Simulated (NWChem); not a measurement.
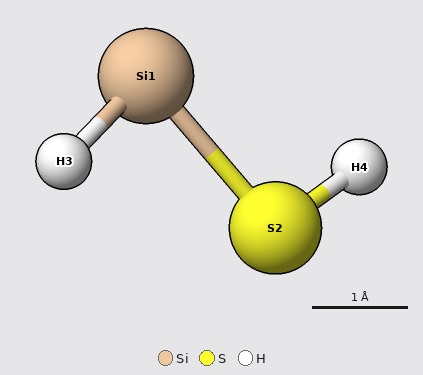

*The structure (ball-and-stick view, seen at a tilt; atoms are numbered from 1 in the order of the input).*

Bond lengths as drawn: H–S 1.35 Å, H–Si 1.52 Å and S–Si 2.12 Å.

**Run report: SiH2S, single-point calculation (part 1 of 2)**

- system: SiH2S
- method: BLYP/cc-pVDZ, RKS, dispersion D3(0) (NWChem 7.3.0)

Log:
```
Northwest Computational Chemistry Package (NWChem) 7.3.0
             --------------------------------------------------------

           Job information
           ---------------

    nwchem branch   = 7.3.0
    use scalapack   = T
    input           = h2ssi.nw
    prefix          = h2ssi.
    data base       = ./h2ssi.db
    status          = startup
    nproc           =        1

           Memory information
           ------------------

    heap     =     72089598 doubles =      550.0 Mbytes
    stack    =     72089595 doubles =      550.0 Mbytes
    global   =    144179200 doubles =     1100.0 Mbytes (distinct from heap & stack)
    total    =    288358393 doubles =     2200.0 Mbytes
    verify   = yes
    hardfail = no

           Directory information
           ---------------------

  0 permanent = .
  0 scratch   = .

                                NWChem Input Module
                                -------------------

                                       H2SSi
                                       -----

 Scaling coordinates for geometry "geometry" by  1.889725989
 (inverse scale =  0.529177249)

                             Geometry "geometry" -> ""
                             -------------------------

 Output coordinates in angstroms (scale by  1.889725989 to convert to a.u.)

  No.       Tag          Charge          X              Y              Z
 ---- ---------------- ---------- -------------- -------------- --------------
    1 Si                  14.0000     3.97512000     3.48733000     4.00757000
    2 S                   16.0000     3.10978000     3.39000000     5.93534000
    3 H                    1.0000     3.87908000     5.00828000     4.06306000
    4 H                    1.0000     3.11701000     2.05026000     6.06283000
    5 bqC                  0.0000    -0.67151000     0.83181000    -0.54512000
    6 bqSi                 0.0000     0.95229000     0.66091000     0.43468000
    7 bqN                  0.0000     0.92069000    -1.02729000     0.69768000
    8 bqH                  0.0000    -1.03791000    -0.09469000    -0.99732000
    9 bqH                  0.0000    -0.57401000     1.59051000    -1.32712000
   10 bqH                  0.0000    -1.44291000     1.20211000     0.14288000
   11 bqH                  0.0000     1.63969000    -1.49479000     1.22707000
   12 bqH                  0.0000     0.21369000    -1.66859000     0.36728000

      Atomic Mass
      -----------

      Si                27.976930
      S                 31.972070
      H                  1.007825

 Effective nuclear repulsion energy (a.u.)      73.3931234582

            Nuclear Dipole moment (a.u.)
            ----------------------------
        X                 Y               Z
 ---------------- ---------------- ----------------
   212.4132324518   208.0988179446   304.6187459962

            XYZ format geometry
            -------------------
    12
 geometry
 Si                    3.97512000     3.48733000     4.00757000
 S                     3.10978000     3.39000000     5.93534000
 H                     3.87908000     5.00828000     4.06306000
 H                     3.11701000     2.05026000     6.06283000
 bqC                  -0.67151000     0.83181000    -0.54512000
 bqSi                  0.95229000     0.66091000     0.43468000
 bqN                   0.92069000    -1.02729000     0.69768000
 bqH                  -1.03791000    -0.09469000    -0.99732000
 bqH                  -0.57401000     1.59051000    -1.32712000
 bqH                  -1.44291000     1.20211000     0.14288000
 bqH                   1.63969000    -1.49479000     1.22707000
 bqH                   0.21369000    -1.66859000     0.36728000

 ==============================================================================
                                internuclear distances
 ------------------------------------------------------------------------------
       center one      |      center two      | atomic units |  angstroms
 ------------------------------------------------------------------------------
    2 S                |   1 Si               |     3.99738  |     2.11532
    3 H                |   1 Si               |     2.88181  |     1.52499
    4 H                |   2 S                |     2.54322  |     1.34581
    6 bqSi             |   5 bqC              |     3.59840  |     1.90419
    7 bqN              |   5 bqC              |     5.18760  |     2.74516
    7 bqN              |   6 bqSi             |     3.22927  |     1.70886
    8 bqH              |   5 bqC              |     2.06762  |     1.09414
    8 bqH              |   6 bqSi             |     4.84834  |     2.56563
    8 bqH              |   7 bqN              |     5.20237  |     2.75298
    9 bqH              |   5 bqC              |     2.06720  |     1.09392
    9 bqH              |   6 bqSi             |     4.74230  |     2.50952
    9 bqH              |   7 bqN              |     6.86229  |     3.63137
    9 bqH              |   8 bqH              |     3.36131  |     1.77873
   10 bqH              |   5 bqC              |     2.07485  |     1.09796
   10 bqH              |   6 bqSi             |     4.67302  |     2.47286
   10 bqH              |   7 bqN              |     6.22883  |     3.29615
   10 bqH              |   8 bqH              |     3.35168  |     1.77363
   10 bqH              |   9 bqH              |     3.30931  |     1.75121
   11 bqH              |   5 bqC              |     7.04424  |     3.72765
   11 bqH              |   6 bqSi             |     4.53040  |     2.39738
   11 bqH              |   7 bqN              |     1.90457  |     1.00785
   11 bqH              |   8 bqH              |     7.09031  |     3.75203
   11 bqH              |  10 bqH              |     8.00654  |     4.23688
   12 bqH              |   5 bqC              |     5.30069  |     2.80500
   12 bqH              |   6 bqSi             |     4.61985  |     2.44472
   12 bqH              |   7 bqN              |     1.90879  |     1.01009
   12 bqH              |   8 bqH              |     4.59238  |     2.43018
   12 bqH              |   9 bqH              |     7.09923  |     3.75675
   12 bqH              |  10 bqH              |     6.27765  |     3.32199
   12 bqH              |  11 bqH              |     3.16377  |     1.67419
 ------------------------------------------------------------------------------
                         number of included internuclear distances:         30
 ==============================================================================

 ==============================================================================
                                 internuclear angles
 ------------------------------------------------------------------------------
        center 1       |       center 2       |       center 3       |  degrees
 ------------------------------------------------------------------------------
    2 S                |   1 Si               |   3 H                |    89.25
    1 Si               |   2 S                |   4 H                |    97.47
    5 bqC              |   6 bqSi             |   7 bqN              |    98.75
    6 bqSi             |   5 bqC              |   8 bqH              |   114.98
    6 bqSi             |   5 bqC              |   9 bqH              |   110.74
    6 bqSi             |   5 bqC              |  10 bqH              |   107.88
    5 bqC              |   6 bqSi             |  11 bqH              |   119.69
    5 bqC              |   6 bqSi             |  12 bqH              |    79.26
    7 bqN              |   5 bqC              |   8 bqH              |    78.92
    7 bqN              |   5 bqC              |   9 bqH              |   137.87
    7 bqN              |   5 bqC              |  10 bqH              |   110.62
    5 bqC              |   7 bqN              |  11 bqH              |   164.95
    5 bqC              |   7 bqN              |  12 bqH              |    82.87
    8 bqH              |   5 bqC              |   9 bqH              |   108.77
    8 bqH              |   5 bqC              |  10 bqH              |   108.02
    8 bqH              |   5 bqC              |  11 bqH              |    82.85
    5 bqC              |   8 bqH              |  12 bqH              |    98.27
    9 bqH              |   5 bqC              |  10 bqH              |   106.06
    9 bqH              |   5 bqC              |  11 bqH              |   135.85
    9 bqH              |   5 bqC              |  12 bqH              |   145.35
   10 bqH              |   5 bqC              |  11 bqH              |   110.38
   10 bqH              |   5 bqC              |  12 bqH              |   108.57
    5 bqC              |  12 bqH              |  11 bqH              |   110.08
    5 bqC              |   6 bqSi             |   7 bqN              |    98.75
    6 bqSi             |   5 bqC              |   8 bqH              |   114.98
    6 bqSi             |   5 bqC              |   9 bqH              |   110.74
    6 bqSi             |   5 bqC              |  10 bqH              |   107.88
    5 bqC              |   6 bqSi             |  11 bqH              |   119.69
    5 bqC              |   6 bqSi             |  12 bqH              |    79.26
    7 bqN              |   6 bqSi             |   8 bqH              |    77.33
    7 bqN              |   6 bqSi             |   9 bqH              |   117.56
    7 bqN              |   6 bqSi             |  10 bqH              |   102.50
    6 bqSi             |   7 bqN              |  11 bqH              |   121.73
    6 bqSi             |   7 bqN              |  12 bqH              |   126.14
    6 bqSi             |   9 bqH              |   8 bqH              |    71.19
    6 bqSi             |  10 bqH              |   8 bqH              |    72.22
    8 bqH              |   6 bqSi             |  11 bqH              |    98.17
    6 bqSi             |  12 bqH              |   8 bqH              |    63.51
    6 bqSi             |  10 bqH              |   9 bqH              |    70.55
    9 bqH              |   6 bqSi             |  11 bqH              |   137.69
    9 bqH              |   6 bqSi             |  12 bqH              |    98.62
   10 bqH              |   6 bqSi             |  11 bqH              |   120.90
   10 bqH              |   6 bqSi             |  12 bqH              |    84.99
    6 bqSi             |  11 bqH              |  12 bqH              |    71.30
    7 bqN              |   6 bqSi             |   5 bqC              |    98.75
    7 bqN              |   5 bqC              |   8 bqH              |    78.92
    7 bqN              |   5 bqC              |   9 bqH              |   137.87
    7 bqN              |   5 bqC              |  10 bqH              |   110.62
    5 bqC              |   7 bqN              |  11 bqH              |   164.95
    5 bqC              |   7 bqN              |  12 bqH              |    82.87
    7 bqN              |   6 bqSi             |   8 bqH              |    77.33
    7 bqN              |   6 bqSi             |   9 bqH              |   117.56
    7 bqN              |   6 bqSi             |  10 bqH              |   102.50
    6 bqSi             |   7 bqN              |  11 bqH              |   121.73
    6 bqSi             |   7 bqN              |  12 bqH              |   126.14
    7 bqN              |   8 bqH              |   9 bqH              |   104.45
    7 bqN              |   8 bqH              |  10 bqH              |    90.82
    8 bqH              |   7 bqN              |  11 bqH              |   171.15
    7 bqN              |  12 bqH              |   8 bqH              |    97.64
    7 bqN              |  10 bqH              |   9 bqH              |    86.30
    9 bqH              |   7 bqN              |  11 bqH              |   157.06
    9 bqH              |   7 bqN              |  12 bqH              |    89.27
   10 bqH              |   7 bqN              |  11 bqH              |   156.02
   10 bqH              |   7 bqN              |  12 bqH              |    82.67
   11 bqH              |   7 bqN              |  12 bqH              |   112.13
    8 bqH              |   5 bqC              |   6 bqSi             |   114.98
    8 bqH              |   5 bqC              |   7 bqN              |    78.92
    8 bqH              |   5 bqC              |   9 bqH              |   108.77
    8 bqH              |   5 bqC              |  10 bqH              |   108.02
    8 bqH              |   5 bqC              |  11 bqH              |    82.85
    5 bqC              |   8 bqH              |  12 bqH              |    98.27
    8 bqH              |   6 bqSi             |   7 bqN              |    77.33
    8 bqH              |   9 bqH              |   6 bqSi             |    71.19
    8 bqH              |  10 bqH              |   6 bqSi             |    72.22
    8 bqH              |   6 bqSi             |  11 bqH              |    98.17
    8 bqH              |  12 bqH              |   6 bqSi             |    63.51
    7 bqN              |   8 bqH              |   9 bqH              |   104.45
    7 bqN              |   8 bqH              |  10 bqH              |    90.82
    8 bqH              |   7 bqN              |  11 bqH              |   171.15
    8 bqH              |  12 bqH              |   7 bqN              |    97.64
    8 bqH              |  10 bqH              |   9 bqH              |    60.61
    9 bqH              |   8 bqH              |  11 bqH              |   106.10
    9 bqH              |   8 bqH              |  12 bqH              |   125.69
   10 bqH              |   8 bqH              |  11 bqH              |    93.13
   10 bqH              |   8 bqH              |  12 bqH              |   103.31
    8 bqH              |  12 bqH              |  11 bqH              |   131.29
    9 bqH              |   5 bqC              |   6 bqSi             |   110.74
    9 bqH              |   5 bqC              |   7 bqN              |   137.87
    9 bqH              |   5 bqC              |   8 bqH              |   108.77
    9 bqH              |   5 bqC              |  10 bqH              |   106.06
    9 bqH              |   5 bqC              |  12 bqH              |   145.35
    9 bqH              |   6 bqSi             |   7 bqN              |   117.56
    6 bqSi             |   9 bqH              |   8 bqH              |    71.19
    9 bqH              |  10 bqH              |   6 bqSi             |    70.55
    9 bqH              |   6 bqSi             |  12 bqH              |    98.62
    9 bqH              |   8 bqH              |   7 bqN              |   104.45
    9 bqH              |  10 bqH              |   7 bqN              |    86.30
    9 bqH              |   7 bqN              |  12 bqH              |    89.27
    9 bqH              |  10 bqH              |   8 bqH              |    60.61
    9 bqH              |   8 bqH              |  12 bqH              |   125.69
    9 bqH              |  10 bqH              |  12 bqH              |    90.05
   10 bqH              |   5 bqC              |   6 bqSi             |   107.88
   10 bqH              |   5 bqC              |   7 bqN              |   110.62
   10 bqH              |   5 bqC              |   8 bqH              |   108.02
   10 bqH              |   5 bqC              |   9 bqH              |   106.06
   10 bqH              |   5 bqC              |  11 bqH              |   110.38
   10 bqH              |   5 bqC              |  12 bqH              |   108.57
   10 bqH              |   6 bqSi             |   7 bqN              |   102.50
    6 bqSi             |  10 bqH              |   8 bqH              |    72.22
    6 bqSi             |  10 bqH              |   9 bqH              |    70.55
   10 bqH              |   6 bqSi             |  11 bqH              |   120.90
   10 bqH              |   6 bqSi             |  12 bqH              |    84.99
   10 bqH              |   8 bqH              |   7 bqN              |    90.82
    7 bqN              |  10 bqH              |   9 bqH              |    86.30
   10 bqH              |   7 bqN              |  11 bqH              |   156.02
   10 bqH              |   7 bqN              |  12 bqH              |    82.67
    8 bqH              |  10 bqH              |   9 bqH              |    60.61
   10 bqH              |   8 bqH              |  11 bqH              |    93.13
   10 bqH              |   8 bqH              |  12 bqH              |   103.31
```

Timing: the NWChem run behind this (4 atoms in its input) took 42 s of wall time on one thread of Intel Xeon 6975P-C (Granite Rapids). The command was `nwchem h2ssi.nw > h2ssi.out`. The host was shared, so the time is rough.
